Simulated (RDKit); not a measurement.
**Property calculation, with input and output: C4H7S (charge −1)**

System: C4H7S, charge −1.
Method: EHT (RDKit 2026.09.1).

The geometry comes from this level: GFN2-xTB.

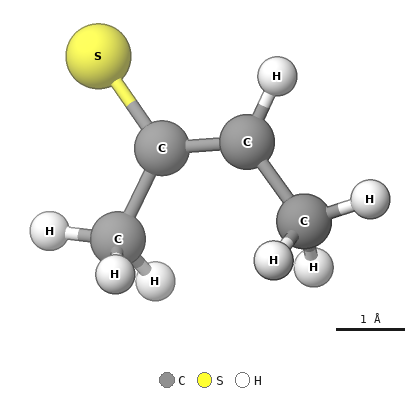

Fig. 1: The structure (ball-and-stick view, seen at a tilt).

**Key numbers**

- outcome: converged
- total energy: −18.584730 hartree
- HOMO: −10.57 eV
- LUMO: −7.26 eV
- hardware: 1 thread of Arm Neoverse V1, 24 GiB of memory available, shared host
- peak memory: 0.074 GiB

**Input file (run.py)**
```python
# eht eht with RDKit
import json
import numpy as np
from rdkit import Chem
from rdkit.Chem import AllChem
from rdkit.Chem import rdDetermineBonds
from rdkit.Chem import rdEHTTools

mol = Chem.MolFromXYZFile("mol.xyz")
symbols = [a.GetSymbol() for a in mol.GetAtoms()]
start = mol.GetConformer().GetPositions().copy()

mol.GetAtomWithIdx(0).SetFormalCharge(-1)  # sets the electron count
ok, res = rdEHTTools.RunMol(mol, keepOverlapAndHamiltonianMatrices=True)
if not ok:
    raise RuntimeError("the extended Hueckel run failed")
eps = np.array(res.GetOrbitalEnergies())
nel = res.numElectrons
homo = (nel + 1) // 2 - 1
print(f"{res.numOrbitals} orbitals, {nel} valence electrons, sum of one-electron energies {res.totalEnergy:.4f} eV")
for i in range(max(0, homo - 5), min(len(eps), homo + 6)):
    print(f"{i + 1:4d} {eps[i]:10.4f} eV", "(HOMO)" if i == homo else "(LUMO)" if i == homo + 1 else "")
q = np.array(res.GetAtomicCharges())
print("Mulliken charges:", " ".join(f"{a}{i + 1}={c:+.3f}" for i, (a, c) in enumerate(zip(symbols, q))))
op = res.GetReducedOverlapPopulationMatrix()
pairs = [(k, i, op[i * (i + 1) // 2 + k]) for i in range(len(symbols)) for k in range(i) if abs(op[i * (i + 1) // 2 + k]) > 0.1]
print("reduced overlap populations above 0.1")
for k, i, p in pairs:
    print(f"  {symbols[k]}{k + 1}-{symbols[i]}{i + 1} {p:7.3f}")
json.dump(dict(symbols=symbols, start=start.tolist(), energy=res.totalEnergy * 23.060548, homo=eps[homo], lumo=eps[homo + 1] if homo + 1 < len(eps) else None, orbital_energies=eps.round(4).tolist(), charges_mulliken=q.tolist(), bond_orders=[[k + 1, i + 1, round(p, 4)] for k, i, p in pairs], nel=nel), open("results.json", "w"))
```

**File mol.xyz**
```
12

C     -1.203880    -0.694130     0.740510
C     -0.229040     0.432890     0.937020
C      0.725540     0.769510     0.050140
C      0.869580    -0.000520    -1.241530
S      1.824150     2.063840     0.302290
H     -1.815160    -0.549650    -0.157890
H     -0.692940    -1.657280     0.626180
H     -1.877710    -0.772290     1.594750
H     -0.315910     0.997400     1.854770
H      1.687300     0.412490    -1.829590
H     -0.049780     0.053990    -1.832430
H      1.077850    -1.056240    -1.044220
```

Run as:
```bash
python run.py
```

**Output**
```
27 orbitals, 30 valence electrons, sum of one-electron energies -505.7163 eV
  10   -14.6776 eV
  11   -13.8657 eV
  12   -13.0215 eV
  13   -12.4282 eV
  14   -10.7734 eV
  15   -10.5707 eV (HOMO)
  16    -7.2649 eV (LUMO)
  17     1.8871 eV
  18     4.0491 eV
  19     4.5467 eV
  20     5.2624 eV
Mulliken charges: C1=-0.055 C2=-0.349 C3=+0.022 C4=-0.074 S5=-0.713 H6=+0.021 H7=+0.021 H8=+0.020 H9=+0.030 H10=+0.019 H11=+0.029 H12=+0.029
reduced overlap populations above 0.1
  C1-C2   0.780
  C2-C3   1.232
  C3-C4   0.783
  C2-S5  -0.116
  C3-S5   0.849
  C1-H6   0.782
  C1-H7   0.782
  C1-H8   0.791
  C2-H9   0.802
  C4-H10   0.796
  C4-H11   0.782
  C4-H12   0.782
```

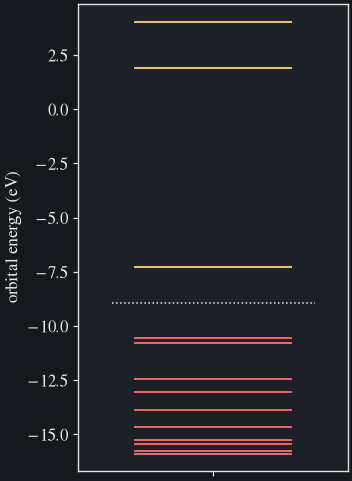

Fig. 2: Orbital energies near the frontier; the dotted line parts filled from empty levels, and levels within 0.02 eV of each other stand side by side. Highest filled −10.57 eV, lowest empty −7.26 eV, 3.31 eV apart.

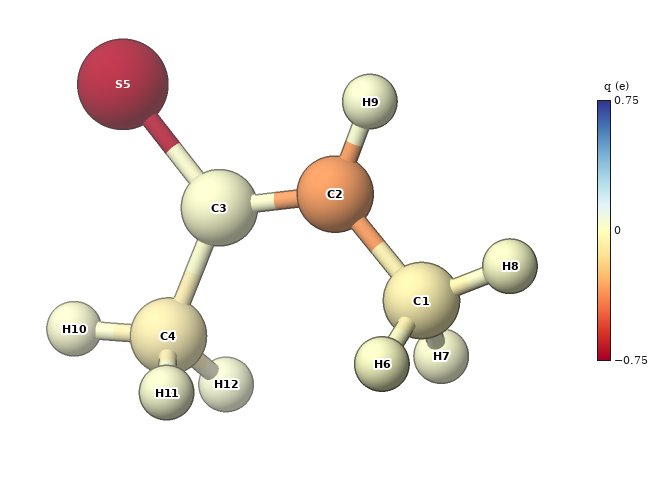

Fig. 3: Mulliken charges, as the colour of each atom (ball-and-stick view, seen at a tilt; atoms are numbered from 1 in the order of the input). By element: C −0.35 to +0.02, S −0.71 and H +0.02 to +0.03 e.

Time and hardware: the RDKit run behind this (12 atoms in its input) needed 0.2 s of wall time on one thread of Arm Neoverse V1. The machine was shared with other jobs, which can slow a run.
